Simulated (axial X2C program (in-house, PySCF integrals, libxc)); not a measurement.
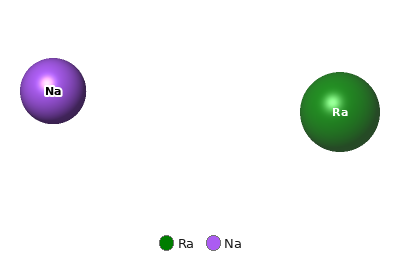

Fig. 1: The molecule at the reference distance of 4.148 Å.

**Run report: RaNa, relativistic diatomic calculation**

System: RaNa, single determinant with Ω = 1/2.
Method: PBE0, two-component X2C with atomic mean-field Coulomb and Gaunt terms, Ra dyall-cv3z, Na dyall-cv3z (cores contracted) (axial X2C program (in-house, PySCF integrals, libxc)).

## Key numbers

```
                 quantity                                                                 value
                  outcome                                                             converged
           bond length rₑ                                                               4.121 Å
                       ωₑ                                                            79.36 cm⁻¹
    energy at the minimum                                                  −25161.72505 hartree
depth below the fragments                                                               0.24 eV
                 hardware  1 thread of Arm Neoverse V2, 24 GiB of memory available, shared host
                wall time                                                                 9.3 s
```

## Remarks

To bear in mind: 7 of the 10 points asked for were kept.

## The input
```
{"zs": [88, 11], "q": 0, "bas": ["dyall-cv3z", "dyall-cv3z"], "levels": ["PBE0", "HF", "B3LYP"], "cc": true, "r0": 3.56, "thr": -1.0, "nmax": 90, "npts": 10, "nst": 2, "ntry": 6}
```

The line is the task of a batch: nuclear charges, charge, bases, the levels to run, a first guess of the distance and further settings. This report covers PBE0 with spin-orbit coupling. The log is that of the reference distance 4.148 Å, started from orbitals converged before.

The run was one of a batch that the task file lists, launched with:
```bash
python <driver script> task.json out
```

## Output
```
two-component X2C + atomic mean field  PBE0
basis functions 251  fitting functions 1262  grid points 5093
iter        total energy     max residual
   1     -25161.725038036     1.25e-05
   2     -25161.725038092     7.90e-06
   3     -25161.725038103     4.48e-06
   4     -25161.725038117     1.78e-06
   5     -25161.725038118     1.07e-06
converged
one-electron -34457.10425005  Coulomb 9660.12777540  exact exchange -113.76341152  xc functional -348.44088513  nuclear repulsion 123.49169242  atomic mean-field constant -26.03595923
```

## The points of the curve

| R (Å) | E (hartree) | dipole (D; origin at the first atom, positive when the second is positive) | highest filled (eV) | lowest empty (eV) |
| --- | --- | --- | --- | --- |
| 3.775 | −25161.723619 | −0.75 | −3.03 | −1.61 |
| 3.899 | −25161.724512 | −0.73 | −3.05 | −1.63 |
| 4.024 | −25161.724954 | −0.70 | −3.08 | −1.65 |
| 4.148 | −25161.725038 | −0.68 | −3.11 | −1.66 |
| 4.293 | −25161.724822 | −0.64 | −3.14 | −1.68 |
| 4.438 | −25161.724376 | −0.59 | −3.17 | −1.69 |
| 4.625 | −25161.723585 | −0.52 | −3.21 | −1.70 |

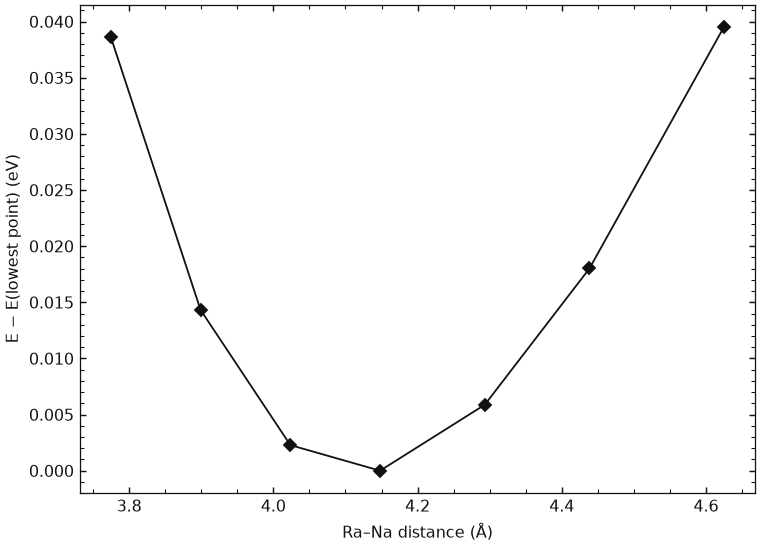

Fig. 2: Energy at 7 bond lengths, for one set of occupations held fixed; the line joins the points. A polynomial of degree 5 through 7 points gives rₑ = 4.121 Å, ωₑ = 79.36 cm⁻¹, ωₑxₑ = 0.89 cm⁻¹ and Bₑ = 0.04757 cm⁻¹. The minimum lies 0.24 eV below Ra + Na, each computed as one determinant at the same level.

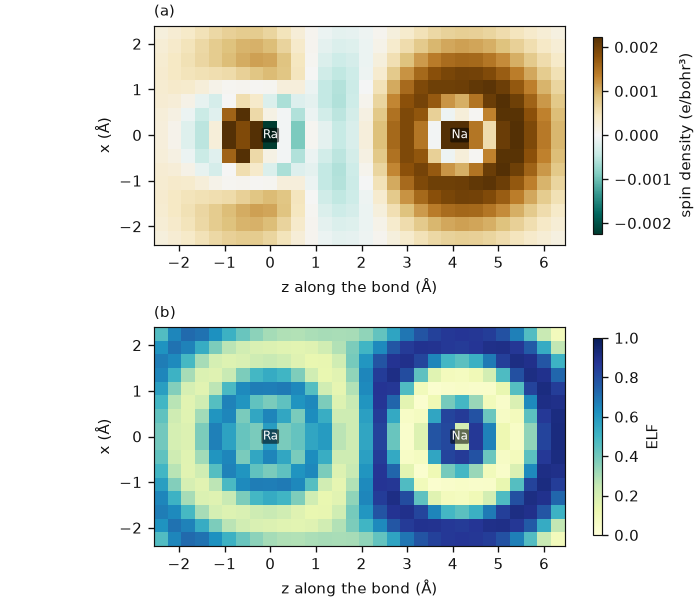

Fig. 3: (a) spin density; (b) electron localisation function, in a plane that holds the axis, at 4.15 Å, on points 0.3 Å apart (one half computed, the other mirrored); the structure near the nuclei is finer than these points.

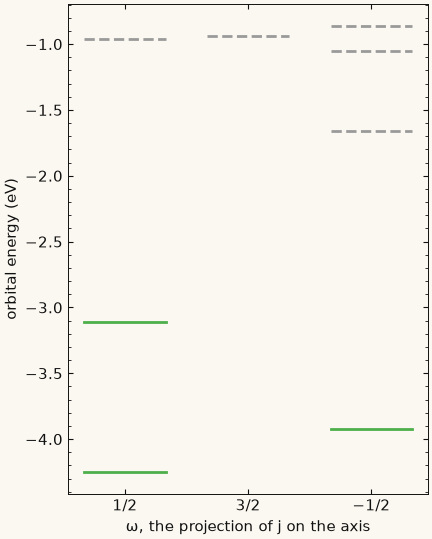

Fig. 4: Orbital energies near the frontier at 4.15 Å, filled (solid) and empty (dashed). The highest filled spinor (1/2; 39 % Na s, 22 % Ra p) lies at −3.11 eV, the lowest empty one (−1/2; 40 % Na s, 32 % Ra p) at −1.66 eV.
